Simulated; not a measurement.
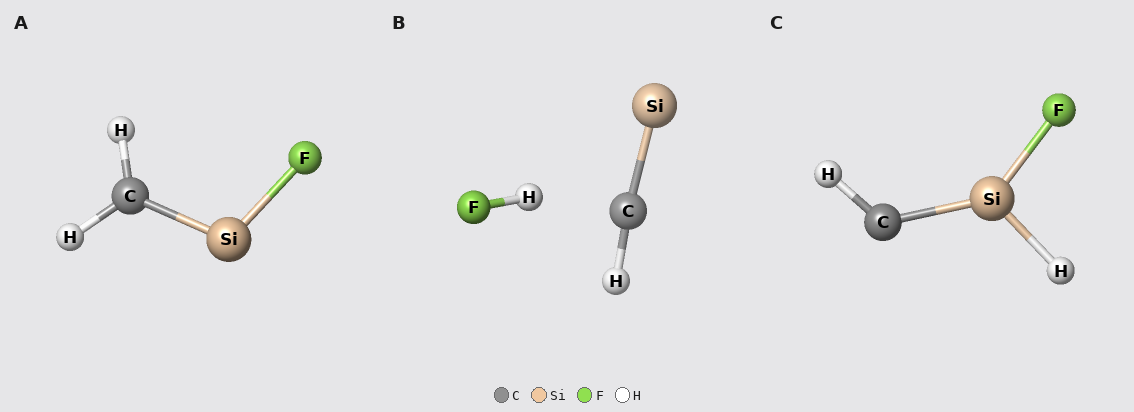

3 stationary structures of one formula. State: charge −1, singlet. Geometries: PBE0-D4/def2-TZVPD. Electronic energies: RHF-CCSD(T) (frozen core)/def2-TZVPPD, without zero-point energy. No frequency run is at hand to confirm each as a minimum.

> Rank them by energy, lowest first.

A is lowest (Cs); C lies 1.555 eV above it (Cs), B lies 1.930 eV above it (Cs).

Run times: 3 timed runs behind this (CCSD(T)/def2-TZVPPD; inputs of 5 atoms) took 22 to 23 s of wall time each, on 2 threads of Arm Neoverse V1. The hosts were shared, and the program was a development build.
